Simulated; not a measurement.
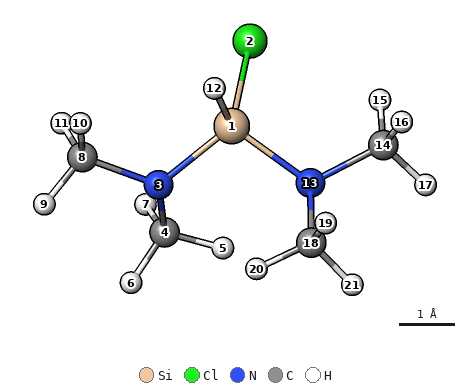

*The structure as given in the input (ball-and-stick view, seen at a tilt; atoms are numbered from 1 in the order of the input).*

# Run report: C₄H₁₃ClN₂Si, molecular dynamics (part 1 of 4)

C₄H₁₃ClN₂Si, computed with RKS PBE-D4/STO-3G.

It belongs to a series of runs on one base structure; here: dynamics from the start. Figures and captions count atoms from 1; the log counts them from 0 in places.

### Input
```yaml
crystal:
  periodic: [false, false, false]
  atoms:
    - { symbol: Si, position_ang: [0.096257, -0.171997, -0.048775] }
    - { symbol: Cl, position_ang: [0.212928, -0.255761, 2.086451] }
    - { symbol: "N", position_ang: [1.615979, -0.041503, -0.895434] }
    - { symbol: C, position_ang: [2.554249, -1.205011, -0.788902] }
    - { symbol: H, position_ang: [1.949409, -2.1352, -0.749698] }
    - { symbol: H, position_ang: [3.217697, -1.238525, -1.680837] }
    - { symbol: H, position_ang: [3.201628, -1.160049, 0.11992] }
    - { symbol: C, position_ang: [2.337424, 1.26889, -0.873416] }
    - { symbol: H, position_ang: [3.047706, 1.316942, -1.727895] }
    - { symbol: H, position_ang: [1.605401, 2.096126, -0.978594] }
    - { symbol: H, position_ang: [2.923098, 1.434885, 0.06366] }
    - { symbol: H, position_ang: [-0.656328, 1.048946, -0.3513] }
    - { symbol: "N", position_ang: [-0.551241, -1.751422, -0.539467] }
    - { symbol: C, position_ang: [-1.706154, -2.286672, 0.255633] }
    - { symbol: H, position_ang: [-1.484441, -2.160396, 1.335158] }
    - { symbol: H, position_ang: [-2.680192, -1.784734, 0.030641] }
    - { symbol: H, position_ang: [-1.828088, -3.370111, 0.03862] }
    - { symbol: C, position_ang: [-0.832152, -1.844844, -2.01416] }
    - { symbol: H, position_ang: [-1.75977, -1.306269, -2.332983] }
    - { symbol: H, position_ang: [0.028726, -1.42389, -2.574238] }
    - { symbol: H, position_ang: [-0.951137, -2.913405, -2.297684] }
basis:
  gaussian: { orbitals: STO-3G }
hamiltonian:
  xc: pbe
  dispersion: d4
md:
  timestep: 0.25
  n_steps: 144
  ensemble: nvt_nose_hoover
  temperature: 300.0
  initial_velocities: maxwell_boltzmann
  seed: 919713
  temperature_schedule:
    - { n_steps: 35, end_temperature: 300.0 }
    - { n_steps: 108, end_temperature: 10.0 }
```

Machine: 1 thread of Arm Neoverse V2, 24 GiB of memory available, shared host.

Launched with:
```bash
dft run input.yaml --threads 1 --pin off --max-ram 2048MiB --backend cpu --events-out ev --progress --plain --runs-dir out
```

### Log
```
Engine: dft, aarch64-unknown-linux-gnu
Functional definition: PBE
  parameter kappa = 0.804
  parameter beta = 0.06672455060314922
  exchange = pbe_x(kappa = kappa, mu = beta*pi^2/3)
  correlation = pbe_c(beta = beta)
890 factors; integrals over basis functions are off by at most 1.4e-5 eV
mean field evaluation 1: about -27401.7357 eV, gradient 3.1e1 eV
mean field evaluation 2: about -27398.8730 eV, gradient 4.5e1 eV
mean field evaluation 4: about -27405.0453 eV, gradient 1.9e0 eV
mean field evaluation 8: about -27404.8480 eV, gradient 4.4e-2 eV
mean field -27404.84798872 eV, -1007.1095879124 hartree, gradient 4.2e-5 eV, S^2 0.000000; 0 other end points of the search recorded, 0 dependent functions left out
the calculation of the forces begins
reference -27404.84802207 eV, -1007.1095891379 hartree; 41, 41 occupied and 20, 20 virtual orbitals, 890 factors
md step     0: t =     0.00 fs  T =   300.0 K (target 300.0 K)  F+E_penalty+E_count = -27405.43492461 eV  E_kin = 0.736782 eV  conserved = -27404.69814261 eV  (23 SCF iters)
these checks for a lower state are left out or cut short: starts, cluster_reference, orbital_swaps, neighbouring_geometries, increment
890 factors; integrals over basis functions are off by at most 1.3e-5 eV
mean field evaluation 16: about -27405.0519 eV, gradient 4.1e-1 eV
mean field -27404.84313649 eV, -1007.1094095961 hartree, gradient 2.5e-5 eV, S^2 0.000000; 0 other end points of the search recorded, 0 dependent functions left out
the calculation of the forces begins
reference -27404.84316984 eV, -1007.1094108216 hartree; 41, 41 occupied and 20, 20 virtual orbitals, 890 factors
md step     1: t =     0.25 fs  T =   298.0 K (target 300.0 K)  F+E_penalty+E_count = -27405.43003892 eV  E_kin = 0.731912 eV  conserved = -27404.69812707 eV  (20 SCF iters)
[... from here on the SCF iterations and repeated set-up lines of each step are left out, up to the last step ...]
md step     2: t =     0.50 fs  T =   292.1 K (target 300.0 K)  F+E_penalty+E_count = -27405.41551192 eV  E_kin = 0.717441 eV  conserved = -27404.69807123 eV  (20 SCF iters)
md step     3: t =     0.75 fs  T =   282.7 K (target 300.0 K)  F+E_penalty+E_count = -27405.39225023 eV  E_kin = 0.694271 eV  conserved = -27404.69797938 eV  (20 SCF iters)
md step     4: t =     1.00 fs  T =   270.3 K (target 300.0 K)  F+E_penalty+E_count = -27405.36172991 eV  E_kin = 0.663872 eV  conserved = -27404.69785933 eV  (20 SCF iters)
md step     5: t =     1.25 fs  T =   255.8 K (target 300.0 K)  F+E_penalty+E_count = -27405.32587187 eV  E_kin = 0.628153 eV  conserved = -27404.69772172 eV  (20 SCF iters)
md step     6: t =     1.50 fs  T =   239.9 K (target 300.0 K)  F+E_penalty+E_count = -27405.28687161 eV  E_kin = 0.589298 eV  conserved = -27404.69757904 eV  (20 SCF iters)
md step     7: t =     1.75 fs  T =   223.8 K (target 300.0 K)  F+E_penalty+E_count = -27405.24699934 eV  E_kin = 0.549564 eV  conserved = -27404.69744492 eV  (20 SCF iters)
md step     8: t =     2.00 fs  T =   208.1 K (target 300.0 K)  F+E_penalty+E_count = -27405.20838965 eV  E_kin = 0.511073 eV  conserved = -27404.69733159 eV  (20 SCF iters)
md step     9: t =     2.25 fs  T =   193.7 K (target 300.0 K)  F+E_penalty+E_count = -27405.17284765 eV  E_kin = 0.475621 eV  conserved = -27404.69724840 eV  (21 SCF iters)
md step    10: t =     2.50 fs  T =   181.0 K (target 300.0 K)  F+E_penalty+E_count = -27405.14169627 eV  E_kin = 0.444524 eV  conserved = -27404.69720184 eV  (21 SCF iters)
md step    11: t =     2.75 fs  T =   170.4 K (target 300.0 K)  F+E_penalty+E_count = -27405.11568027 eV  E_kin = 0.418527 eV  conserved = -27404.69719330 eV  (21 SCF iters)
md step    12: t =     3.00 fs  T =   162.0 K (target 300.0 K)  F+E_penalty+E_count = -27405.09494292 eV  E_kin = 0.397775 eV  conserved = -27404.69721955 eV  (21 SCF iters)
md step    13: t =     3.25 fs  T =   155.5 K (target 300.0 K)  F+E_penalty+E_count = -27405.07907314 eV  E_kin = 0.381864 eV  conserved = -27404.69727360 eV  (21 SCF iters)
md step    14: t =     3.50 fs  T =   150.6 K (target 300.0 K)  F+E_penalty+E_count = -27405.06721316 eV  E_kin = 0.369947 eV  conserved = -27404.69734608 eV  (21 SCF iters)
md step    15: t =     3.75 fs  T =   146.9 K (target 300.0 K)  F+E_penalty+E_count = -27405.05820776 eV  E_kin = 0.360878 eV  conserved = -27404.69742621 eV  (21 SCF iters)
md step    16: t =     4.00 fs  T =   143.9 K (target 300.0 K)  F+E_penalty+E_count = -27405.05077424 eV  E_kin = 0.353386 eV  conserved = -27404.69750368 eV  (21 SCF iters)
md step    17: t =     4.25 fs  T =   141.0 K (target 300.0 K)  F+E_penalty+E_count = -27405.04366815 eV  E_kin = 0.346237 eV  conserved = -27404.69756769 eV  (21 SCF iters)
md step    18: t =     4.50 fs  T =   137.8 K (target 300.0 K)  F+E_penalty+E_count = -27405.03583727 eV  E_kin = 0.338383 eV  conserved = -27404.69761359 eV  (21 SCF iters)
md step    19: t =     4.75 fs  T =   134.0 K (target 300.0 K)  F+E_penalty+E_count = -27405.02653024 eV  E_kin = 0.329078 eV  conserved = -27404.69763557 eV  (21 SCF iters)
md step    20: t =     5.00 fs  T =   129.5 K (target 300.0 K)  F+E_penalty+E_count = -27405.01537892 eV  E_kin = 0.317957 eV  conserved = -27404.69763139 eV  (21 SCF iters)
md step    21: t =     5.25 fs  T =   124.2 K (target 300.0 K)  F+E_penalty+E_count = -27405.00243465 eV  E_kin = 0.305070 eV  conserved = -27404.69760128 eV  (21 SCF iters)
md step    22: t =     5.50 fs  T =   118.4 K (target 300.0 K)  F+E_penalty+E_count = -27404.98816649 eV  E_kin = 0.290882 eV  conserved = -27404.69754862 eV  (25 SCF iters)
md step    23: t =     5.75 fs  T =   112.5 K (target 300.0 K)  F+E_penalty+E_count = -27404.97341805 eV  E_kin = 0.276235 eV  conserved = -27404.69747631 eV  (21 SCF iters)
md step    24: t =     6.00 fs  T =   106.8 K (target 300.0 K)  F+E_penalty+E_count = -27404.95933859 eV  E_kin = 0.262270 eV  conserved = -27404.69739140 eV  (20 SCF iters)
md step    25: t =     6.25 fs  T =   101.9 K (target 300.0 K)  F+E_penalty+E_count = -27404.94727721 eV  E_kin = 0.250328 eV  conserved = -27404.69730201 eV  (21 SCF iters)
md step    26: t =     6.50 fs  T =    98.5 K (target 300.0 K)  F+E_penalty+E_count = -27404.93865645 eV  E_kin = 0.241823 eV  conserved = -27404.69721695 eV  (21 SCF iters)
md step    27: t =     6.75 fs  T =    96.9 K (target 300.0 K)  F+E_penalty+E_count = -27404.93483098 eV  E_kin = 0.238102 eV  conserved = -27404.69714519 eV  (21 SCF iters)
md step    28: t =     7.00 fs  T =    97.8 K (target 300.0 K)  F+E_penalty+E_count = -27404.93694275 eV  E_kin = 0.240298 eV  conserved = -27404.69709519 eV  (21 SCF iters)
md step    29: t =     7.25 fs  T =   101.5 K (target 300.0 K)  F+E_penalty+E_count = -27404.94578597 eV  E_kin = 0.249199 eV  conserved = -27404.69707406 eV  (21 SCF iters)
md step    30: t =     7.50 fs  T =   108.0 K (target 300.0 K)  F+E_penalty+E_count = -27404.96169631 eV  E_kin = 0.265139 eV  conserved = -27404.69708607 eV  (21 SCF iters)
md step    31: t =     7.75 fs  T =   117.2 K (target 300.0 K)  F+E_penalty+E_count = -27404.98448019 eV  E_kin = 0.287922 eV  conserved = -27404.69713277 eV  (21 SCF iters)
md step    32: t =     8.00 fs  T =   129.0 K (target 300.0 K)  F+E_penalty+E_count = -27405.01339208 eV  E_kin = 0.316808 eV  conserved = -27404.69721217 eV  (21 SCF iters)
md step    33: t =     8.25 fs  T =   142.7 K (target 300.0 K)  F+E_penalty+E_count = -27405.04716655 eV  E_kin = 0.350536 eV  conserved = -27404.69731896 eV  (21 SCF iters)
md step    34: t =     8.50 fs  T =   157.7 K (target 300.0 K)  F+E_penalty+E_count = -27405.08410297 eV  E_kin = 0.387416 eV  conserved = -27404.69744500 eV  (21 SCF iters)
md step    35: t =     8.75 fs  T =   173.2 K (target 300.0 K)  F+E_penalty+E_count = -27405.12219446 eV  E_kin = 0.425452 eV  conserved = -27404.69758038 eV  (21 SCF iters)
md step    36: t =     9.00 fs  T =   188.3 K (target 298.7 K)  F+E_penalty+E_count = -27405.15928704 eV  E_kin = 0.462500 eV  conserved = -27404.69771389 eV  (21 SCF iters)
md step    37: t =     9.25 fs  T =   202.1 K (target 296.0 K)  F+E_penalty+E_count = -27405.19325437 eV  E_kin = 0.496444 eV  conserved = -27404.69783506 eV  (21 SCF iters)
md step    38: t =     9.50 fs  T =   213.9 K (target 293.3 K)  F+E_penalty+E_count = -27405.22216789 eV  E_kin = 0.525365 eV  conserved = -27404.69793437 eV  (21 SCF iters)
md step    39: t =     9.75 fs  T =   223.0 K (target 290.6 K)  F+E_penalty+E_count = -27405.24444912 eV  E_kin = 0.547691 eV  conserved = -27404.69800381 eV  (21 SCF iters)
md step    40: t =    10.00 fs  T =   229.0 K (target 287.9 K)  F+E_penalty+E_count = -27405.25899232 eV  E_kin = 0.562318 eV  conserved = -27404.69803864 eV  (21 SCF iters)
md step    41: t =    10.25 fs  T =   231.6 K (target 285.2 K)  F+E_penalty+E_count = -27405.26524505 eV  E_kin = 0.568696 eV  conserved = -27404.69803655 eV  (21 SCF iters)
md step    42: t =    10.50 fs  T =   230.8 K (target 282.5 K)  F+E_penalty+E_count = -27405.26324427 eV  E_kin = 0.566859 eV  conserved = -27404.69799810 eV  (21 SCF iters)
md step    43: t =    10.75 fs  T =   227.0 K (target 279.9 K)  F+E_penalty+E_count = -27405.25360448 eV  E_kin = 0.557415 eV  conserved = -27404.69792704 eV  (21 SCF iters)
md step    44: t =    11.00 fs  T =   220.5 K (target 277.2 K)  F+E_penalty+E_count = -27405.23745744 eV  E_kin = 0.541489 eV  conserved = -27404.69782989 eV  (21 SCF iters)
md step    45: t =    11.25 fs  T =   212.0 K (target 274.5 K)  F+E_penalty+E_count = -27405.21634788 eV  E_kin = 0.520614 eV  conserved = -27404.69771587 eV  (21 SCF iters)
md step    46: t =    11.50 fs  T =   202.2 K (target 271.8 K)  F+E_penalty+E_count = -27405.19209015 eV  E_kin = 0.496594 eV  conserved = -27404.69759539 eV  (25 SCF iters)
md step    47: t =    11.75 fs  T =   191.9 K (target 269.1 K)  F+E_penalty+E_count = -27405.16659963 eV  E_kin = 0.471332 eV  conserved = -27404.69747988 eV  (21 SCF iters)
md step    48: t =    12.00 fs  T =   181.9 K (target 266.4 K)  F+E_penalty+E_count = -27405.14171118 eV  E_kin = 0.446652 eV  conserved = -27404.69738047 eV  (21 SCF iters)
md step    49: t =    12.25 fs  T =   172.7 K (target 263.8 K)  F+E_penalty+E_count = -27405.11900406 eV  E_kin = 0.424124 eV  conserved = -27404.69730623 eV  (21 SCF iters)
md step    50: t =    12.50 fs  T =   164.9 K (target 261.1 K)  F+E_penalty+E_count = -27405.09965520 eV  E_kin = 0.404919 eV  conserved = -27404.69726402 eV  (21 SCF iters)
md step    51: t =    12.75 fs  T =   158.7 K (target 258.4 K)  F+E_penalty+E_count = -27405.08433586 eV  E_kin = 0.389706 eV  conserved = -27404.69725640 eV  (21 SCF iters)
md step    52: t =    13.00 fs  T =   154.2 K (target 255.7 K)  F+E_penalty+E_count = -27405.07316964 eV  E_kin = 0.378613 eV  conserved = -27404.69728194 eV  (21 SCF iters)
md step    53: t =    13.25 fs  T =   151.2 K (target 253.0 K)  F+E_penalty+E_count = -27405.06575475 eV  E_kin = 0.371242 eV  conserved = -27404.69733536 eV  (21 SCF iters)
md step    54: t =    13.50 fs  T =   149.3 K (target 250.3 K)  F+E_penalty+E_count = -27405.06124742 eV  E_kin = 0.366759 eV  conserved = -27404.69740805 eV  (22 SCF iters)
md step    55: t =    13.75 fs  T =   148.2 K (target 247.6 K)  F+E_penalty+E_count = -27405.05849453 eV  E_kin = 0.364024 eV  conserved = -27404.69748968 eV  (21 SCF iters)
md step    56: t =    14.00 fs  T =   147.3 K (target 245.0 K)  F+E_penalty+E_count = -27405.05619550 eV  E_kin = 0.361744 eV  conserved = -27404.69756968 eV  (21 SCF iters)
md step    57: t =    14.25 fs  T =   146.0 K (target 242.3 K)  F+E_penalty+E_count = -27405.05307160 eV  E_kin = 0.358653 eV  conserved = -27404.69763782 eV  (22 SCF iters)
md step    58: t =    14.50 fs  T =   144.0 K (target 239.6 K)  F+E_penalty+E_count = -27405.04802497 eV  E_kin = 0.353660 eV  conserved = -27404.69768635 eV  (21 SCF iters)
md step    59: t =    14.75 fs  T =   140.9 K (target 236.9 K)  F+E_penalty+E_count = -27405.04026771 eV  E_kin = 0.345981 eV  conserved = -27404.69770960 eV  (21 SCF iters)
md step    60: t =    15.00 fs  T =   136.5 K (target 234.2 K)  F+E_penalty+E_count = -27405.02941389 eV  E_kin = 0.335232 eV  conserved = -27404.69770470 eV  (21 SCF iters)
md step    61: t =    15.25 fs  T =   130.9 K (target 231.5 K)  F+E_penalty+E_count = -27405.01552716 eV  E_kin = 0.321478 eV  conserved = -27404.69767148 eV  (21 SCF iters)
md step    62: t =    15.50 fs  T =   124.3 K (target 228.8 K)  F+E_penalty+E_count = -27404.99912390 eV  E_kin = 0.305229 eV  conserved = -27404.69761259 eV  (21 SCF iters)
md step    63: t =    15.75 fs  T =   117.0 K (target 226.2 K)  F+E_penalty+E_count = -27404.98113248 eV  E_kin = 0.287410 eV  conserved = -27404.69753289 eV  (20 SCF iters)
md step    64: t =    16.00 fs  T =   109.6 K (target 223.5 K)  F+E_penalty+E_count = -27404.96281385 eV  E_kin = 0.269273 eV  conserved = -27404.69743921 eV  (20 SCF iters)
md step    65: t =    16.25 fs  T =   102.7 K (target 220.8 K)  F+E_penalty+E_count = -27404.94564963 eV  E_kin = 0.252292 eV  conserved = -27404.69734052 eV  (20 SCF iters)
md step    66: t =    16.50 fs  T =    96.9 K (target 218.1 K)  F+E_penalty+E_count = -27404.93120342 eV  E_kin = 0.238022 eV  conserved = -27404.69724648 eV  (20 SCF iters)
md step    67: t =    16.75 fs  T =    92.8 K (target 215.4 K)  F+E_penalty+E_count = -27404.92096885 eV  E_kin = 0.227946 eV  conserved = -27404.69716648 eV  (21 SCF iters)
md step    68: t =    17.00 fs  T =    90.9 K (target 212.7 K)  F+E_penalty+E_count = -27404.91621734 eV  E_kin = 0.223329 eV  conserved = -27404.69710920 eV  (22 SCF iters)
md step    69: t =    17.25 fs  T =    91.6 K (target 210.0 K)  F+E_penalty+E_count = -27404.91785941 eV  E_kin = 0.225078 eV  conserved = -27404.69708147 eV  (20 SCF iters)
md step    70: t =    17.50 fs  T =    95.1 K (target 207.4 K)  F+E_penalty+E_count = -27404.92633608 eV  E_kin = 0.233632 eV  conserved = -27404.69708745 eV  (24 SCF iters)
md step    71: t =    17.75 fs  T =   101.3 K (target 204.7 K)  F+E_penalty+E_count = -27404.94155300 eV  E_kin = 0.248896 eV  conserved = -27404.69712799 eV  (20 SCF iters)
md step    72: t =    18.00 fs  T =   110.0 K (target 202.0 K)  F+E_penalty+E_count = -27404.96286685 eV  E_kin = 0.270235 eV  conserved = -27404.69720051 eV  (20 SCF iters)
md step    73: t =    18.25 fs  T =   120.7 K (target 199.3 K)  F+E_penalty+E_count = -27404.98912624 eV  E_kin = 0.296503 eV  conserved = -27404.69729927 eV  (20 SCF iters)
md step    74: t =    18.50 fs  T =   132.8 K (target 196.6 K)  F+E_penalty+E_count = -27405.01876309 eV  E_kin = 0.326142 eV  conserved = -27404.69741590 eV  (20 SCF iters)
md step    75: t =    18.75 fs  T =   145.5 K (target 193.9 K)  F+E_penalty+E_count = -27405.04992447 eV  E_kin = 0.357312 eV  conserved = -27404.69754042 eV  (20 SCF iters)
md step    76: t =    19.00 fs  T =   158.0 K (target 191.2 K)  F+E_penalty+E_count = -27405.08062988 eV  E_kin = 0.388041 eV  conserved = -27404.69766234 eV  (20 SCF iters)
md step    77: t =    19.25 fs  T =   169.5 K (target 188.6 K)  F+E_penalty+E_count = -27405.10893738 eV  E_kin = 0.416397 eV  conserved = -27404.69777191 eV  (20 SCF iters)
md step    78: t =    19.50 fs  T =   179.4 K (target 185.9 K)  F+E_penalty+E_count = -27405.13310164 eV  E_kin = 0.440642 eV  conserved = -27404.69786070 eV  (20 SCF iters)
md step    79: t =    19.75 fs  T =   187.0 K (target 183.2 K)  F+E_penalty+E_count = -27405.15171000 eV  E_kin = 0.459367 eV  conserved = -27404.69792179 eV  (20 SCF iters)
md step    80: t =    20.00 fs  T =   192.0 K (target 180.5 K)  F+E_penalty+E_count = -27405.16378808 eV  E_kin = 0.471600 eV  conserved = -27404.69795121 eV  (20 SCF iters)
md step    81: t =    20.25 fs  T =   194.2 K (target 177.8 K)  F+E_penalty+E_count = -27405.16886471 eV  E_kin = 0.476867 eV  conserved = -27404.69794767 eV  (20 SCF iters)
md step    82: t =    20.50 fs  T =   193.5 K (target 175.1 K)  F+E_penalty+E_count = -27405.16699533 eV  E_kin = 0.475220 eV  conserved = -27404.69791259 eV  (20 SCF iters)
md step    83: t =    20.75 fs  T =   190.2 K (target 172.5 K)  F+E_penalty+E_count = -27405.15874199 eV  E_kin = 0.467215 eV  conserved = -27404.69784936 eV  (20 SCF iters)
md step    84: t =    21.00 fs  T =   184.8 K (target 169.8 K)  F+E_penalty+E_count = -27405.14511441 eV  E_kin = 0.453853 eV  conserved = -27404.69776410 eV  (20 SCF iters)
```

Time and hardware: the PBE-D4/STO-3G dynamics run behind this (21 atoms in its input) took 15 min of wall time on one thread of Arm Neoverse V2. The machine was shared with other jobs. The program was a development build.
